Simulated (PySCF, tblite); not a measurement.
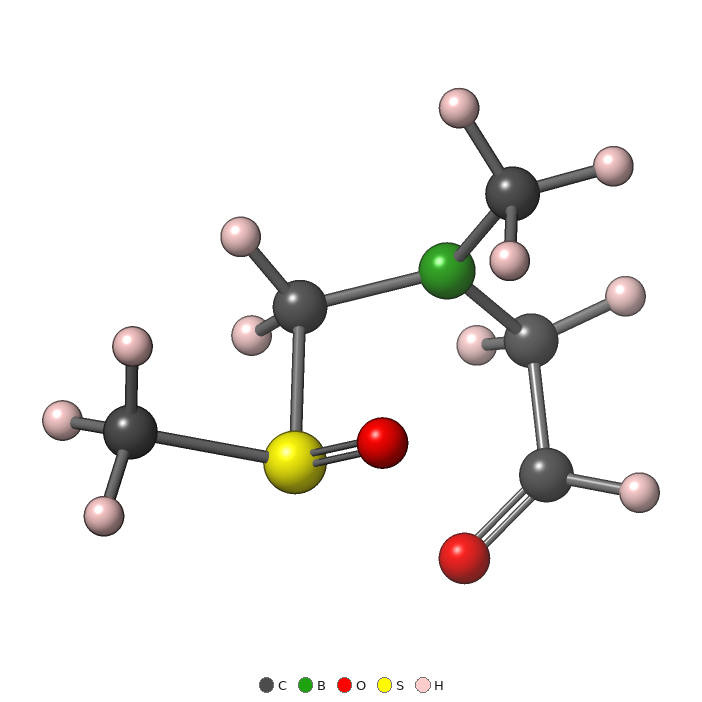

Double and triple bonds are drawn as two and three sticks.

The geometry was computed by an optimisation with GFN2-xTB. A GFN2-xTB frequency run at this geometry shows a minimum.

Count the atoms of each element.

C5H11BO2S, 20 atoms: 5 carbon, 11 hydrogen, 1 boron, 2 oxygen and 1 sulfur.

What is the point group of this geometry?

C1.

Describe its rings.

It has no ring.

More results for the same structure follow; atom numbers are the same in all pictures, views and colours differ.

Bond orders

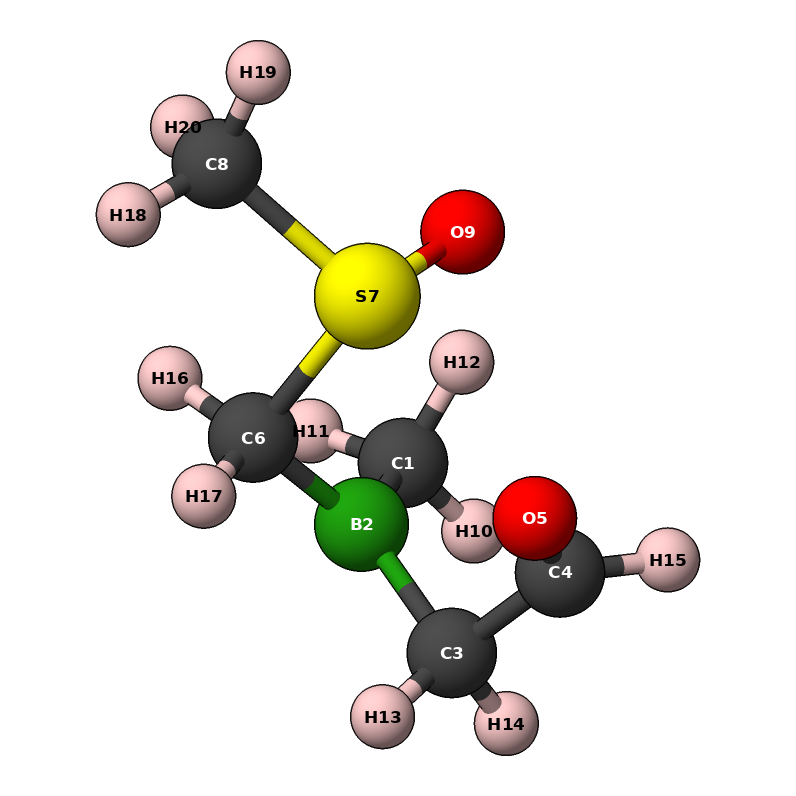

Every bond is drawn as one stick. A GFN2-xTB frequency run at this geometry shows a minimum. Computed with PBE0/pcSseg-1 (PySCF 2.14.0).

List the Mayer bond orders of C1–B2, B2–C3, B2–C6, C3–C4, C4–O5, C6–S7, S7–C8, S7–O9 (bonds between heavy atoms, one of each equivalent set).

```
 bond  Mayer order  length (Å)
C1–B2         1.11       1.561
B2–C3         0.95       1.600
B2–C6         0.96       1.562
C3–C4         0.99       1.493
C4–O5         1.93       1.205
C6–S7         0.84       1.896
S7–C8         0.91       1.855
S7–O9         1.50       1.462
```

Electronic properties

A GFN2-xTB frequency run at this geometry shows a minimum. Properties computed with PBE0/pcSseg-1, gas phase (PySCF 2.14.0).

Estimate the HOMO energy (Kohn–Sham orbital).

−6.61 eV.

Give the dipole moment at this level.

3.39 D.

Estimate the LUMO energy (Kohn–Sham orbital).

−1.68 eV.

NMR shielding

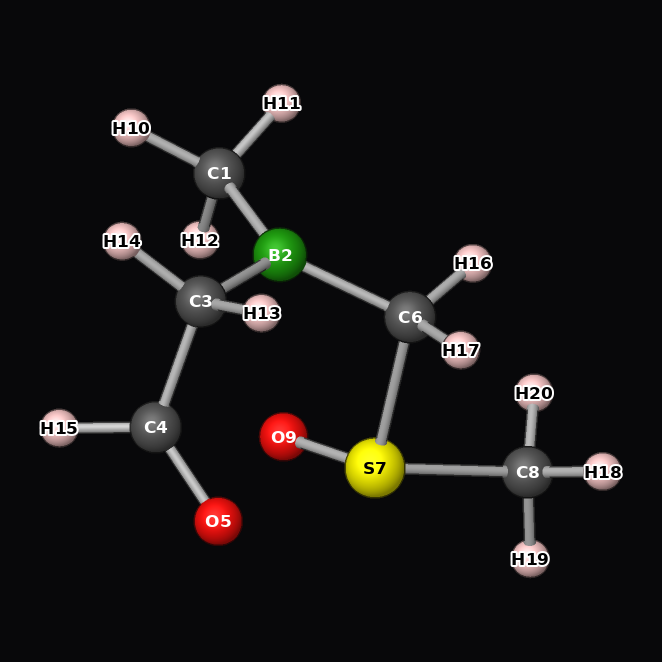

The questions are on isotropic NMR shieldings of the O atoms. A GFN2-xTB frequency run at this geometry shows a minimum. Level of theory: GIAO PBE0/pcSseg-1 NMR shielding, non-relativistic, gas phase (PySCF 2.14.0).

List the isotropic NMR shieldings of the O atoms.

```csv
atom,σ (ppm)
O5,−373.9
O9,243.0
```

Charges

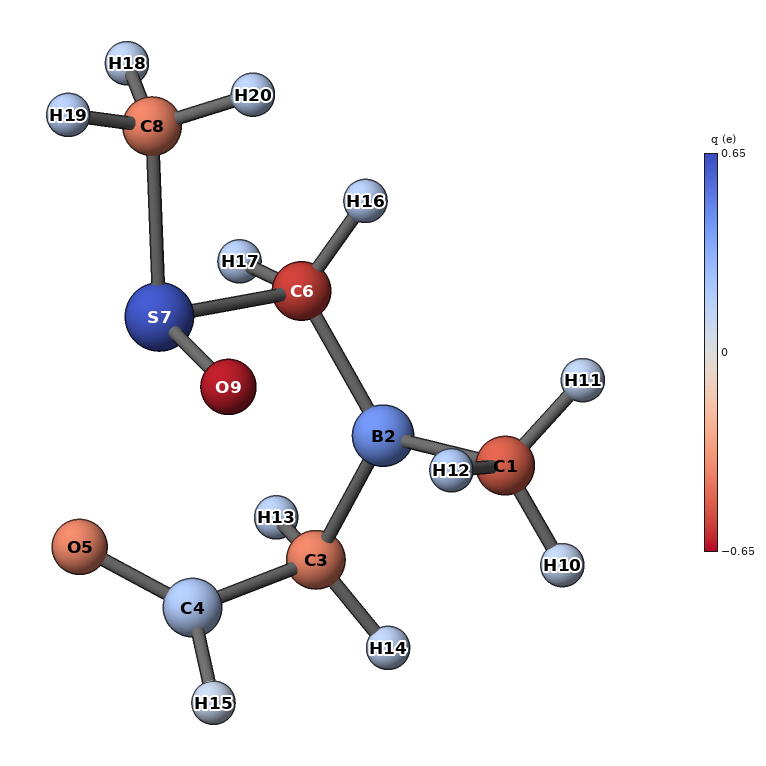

Atoms are coloured by their Mulliken charges. A GFN2-xTB frequency run at this geometry shows a minimum. Level of theory: PBE0/pcSseg-1, gas phase (PySCF 2.14.0).

List the Mulliken charges.

```
atom  value (e)
  C1      −0.47
  B2       0.42
  C3      −0.38
  C4       0.19
  O5      −0.37
  C6      −0.55
  S7       0.61
  C8      −0.39
  O9      −0.61
 H10       0.12
 H11       0.13
 H12       0.18
 H13       0.15
 H14       0.14
 H15       0.09
 H16       0.16
 H17       0.16
 H18       0.14
 H19       0.16
 H20       0.15
```

Mulliken values depend strongly on the basis set and can even reverse the polarity of a bond. The geometry is semi-empirical. Around B such bond lengths and angles can be off by a tenth of an ångström or more and by several degrees, and values that hang on the shape move with them.

Wall time with 20 atoms in the input: PBE0/pcSseg-1 NMR shielding in PySCF, 91 s, on one thread of Arm Neoverse N1. The hosts were shared with other jobs.
